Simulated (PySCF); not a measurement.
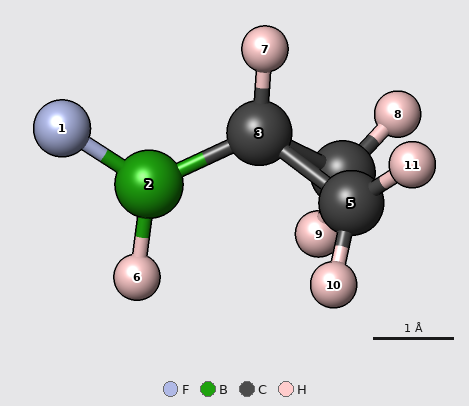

**Figure 1.** The structure as given in the input (ball-and-stick view, seen at a tilt; atoms are numbered from 1 in the order of the input).

**Core-level calculation, with input and output: C3H6BF**

C3H6BF, SMILES FBC1CC1, computed with delta-SCF UKS PBE0, pcX-2 on the ionised atom, pcseg-1 elsewhere, spin-free X2C (PySCF 2.14.0).

Figures and captions count atoms from 1; the log counts them from 0 in places.

### The input
```
{"job": {"kind": "xps", "xc": "PBE0"}, "charge": 0, "multiplicity": 1}
F      2.521893    -0.278498     1.135547
B      1.558423    -0.290159     0.224780
C      0.125760     0.132290     0.581748
C     -1.007861    -0.593946    -0.132296
C     -0.699023     0.800501    -0.510227
H      1.862653    -0.653304    -0.894476
H     -0.082671     0.457717     1.606049
H     -1.906570    -0.793584     0.456515
H     -0.738546    -1.394998    -0.826645
H     -0.216251     0.987537    -1.473588
H     -1.379171     1.592349    -0.186659
```

The first line tells a small driver script what to run in PySCF; the rest is the geometry in Å.

Machine: 1 CPU thread, shared host.

Launched with:
```bash
OMP_NUM_THREADS=1 python <driver script> task.json out
```

### What the program printed
```
ground state, core basis on atom 0 (F), 131 functions
  cycle   1  E = -242.48202735  |g| = 4.94e-01
  cycle   2  E = -242.44359020  |g| = 7.37e-01
  cycle   3  E = -242.52557072  |g| = 5.45e-02
  cycle   4  E = -242.52603892  |g| = 2.98e-02
  cycle   5  E = -242.52624502  |g| = 3.32e-03
  cycle   6  E = -242.52624788  |g| = 8.57e-04
  cycle   7  E = -242.52624861  |g| = 1.42e-04
  E(ground) = -242.52676216 Eh
hole in F 1s of atom 0
  cycle   1  E = -216.20029384  |g| = 2.60e+00
  cycle   2  E = -216.32720302  |g| = 1.97e+00
  cycle   3  E = -217.06748469  |g| = 2.82e-01
  cycle   4  E = -217.07272585  |g| = 2.14e-01
  cycle   5  E = -217.09802061  |g| = 1.30e-02
  cycle   6  E = -217.09810460  |g| = 2.71e-03
  cycle   7  E = -217.09810903  |g| = 8.09e-04
  cycle   8  E = -217.09810940  |g| = 2.53e-04
  E(ion) = -217.09865306 Eh   <S^2> = 0.7549   hole on atom = 1.000   binding energy = 691.934 eV
ground state, core basis on atom 1 (B), 131 functions
  cycle   1  E = -242.47298245  |g| = 8.88e-02
  cycle   2  E = -242.47187778  |g| = 1.14e-01
  cycle   3  E = -242.47388931  |g| = 9.86e-03
  cycle   4  E = -242.47390380  |g| = 2.72e-03
  cycle   5  E = -242.47390617  |g| = 2.12e-04
  E(ground) = -242.47401783 Eh
hole in B 1s of atom 1
  cycle   1  E = -234.83525475  |g| = 1.16e+00
  cycle   2  E = -233.99400634  |g| = 1.56e+00
  cycle   3  E = -235.11412018  |g| = 4.45e-01
  cycle   4  E = -235.21214056  |g| = 2.01e-01
  cycle   5  E = -235.23045298  |g| = 7.10e-02
  cycle   6  E = -235.23207942  |g| = 2.48e-02
  cycle   7  E = -235.23234933  |g| = 3.99e-03
  cycle   8  E = -235.23238363  |g| = 2.42e-03
  cycle   9  E = -235.23240270  |g| = 1.55e-03
  cycle  10  E = -235.23241068  |g| = 6.94e-04
  cycle  11  E = -235.23241151  |g| = 2.49e-04
  E(ion) = -235.23256706 Eh   <S^2> = 0.7869   hole on atom = 1.000   binding energy = 197.050 eV
ground state, core basis on atom 2 (C), 131 functions
  cycle   1  E = -242.47746440  |g| = 6.07e-02
  cycle   2  E = -242.47739345  |g| = 2.95e-02
  cycle   3  E = -242.47744330  |g| = 2.56e-02
  cycle   4  E = -242.47756423  |g| = 2.01e-03
  cycle   5  E = -242.47756426  |g| = 2.95e-04
  E(ground) = -242.47758329 Eh
hole in C 1s of atom 2
  cycle   1  E = -231.25702263  |g| = 1.52e+00
  cycle   2  E = -230.75901107  |g| = 1.72e+00
  cycle   3  E = -231.78094859  |g| = 2.99e-01
  cycle   4  E = -231.81066099  |g| = 1.38e-01
  cycle   5  E = -231.81681159  |g| = 3.55e-02
  cycle   6  E = -231.81724274  |g| = 8.05e-03
  cycle   7  E = -231.81727554  |g| = 2.25e-03
  cycle   8  E = -231.81728096  |g| = 7.05e-04
  cycle   9  E = -231.81728169  |g| = 1.50e-04
  E(ion) = -231.81731993 Eh   <S^2> = 0.7634   hole on atom = 1.000   binding energy = 290.081 eV
ground state, core basis on atom 3 (C), 131 functions
  cycle   1  E = -242.47725627  |g| = 5.89e-02
  cycle   2  E = -242.47723664  |g| = 1.76e-02
  cycle   3  E = -242.47723550  |g| = 1.77e-02
  cycle   4  E = -242.47731033  |g| = 8.21e-04
  cycle   5  E = -242.47730939  |g| = 2.55e-04
  E(ground) = -242.47735916 Eh
hole in C 1s of atom 3
  cycle   1  E = -231.23816907  |g| = 1.52e+00
  cycle   2  E = -230.79514151  |g| = 1.68e+00
  cycle   3  E = -231.76622572  |g| = 2.70e-01
  cycle   4  E = -231.79427120  |g| = 7.68e-02
  cycle   5  E = -231.79650049  |g| = 2.75e-02
  cycle   6  E = -231.79677985  |g| = 6.86e-03
  cycle   7  E = -231.79679963  |g| = 2.92e-03
  cycle   8  E = -231.79680600  |g| = 9.73e-04
  cycle   9  E = -231.79680675  |g| = 3.85e-04
  E(ion) = -231.79685821 Eh   <S^2> = 0.7640   hole on atom = 1.000   binding energy = 290.631 eV
```

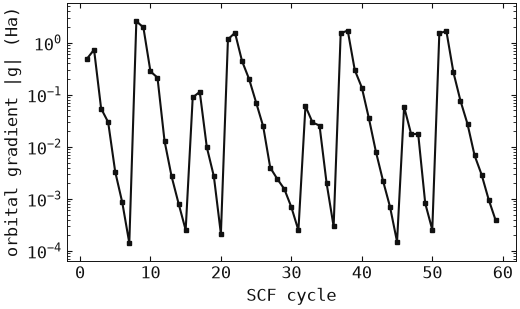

**Figure 2.** Convergence of the self-consistent field: orbital gradient |g| against the SCF cycle. All cycles printed in the log are drawn one after another.

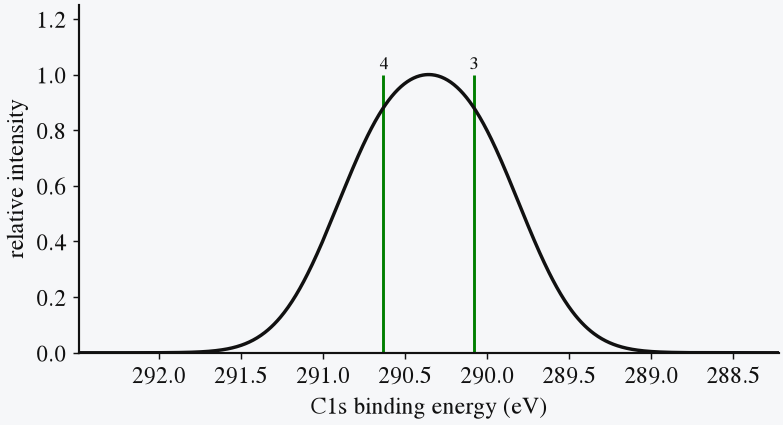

**Figure 3.** C1s binding energies by ΔSCF of the atoms computed, labelled by atom number, with a Gaussian envelope of 0.8 eV full width. They run from 290.08 eV (atom 3) to 290.63 eV (atom 4).

### Summary

```csv
quantity,value
outcome,converged
wall time,14 s
peak memory,0.55 GiB
```

Hardware: one thread of Arm Neoverse V2. The machine was shared with other jobs.
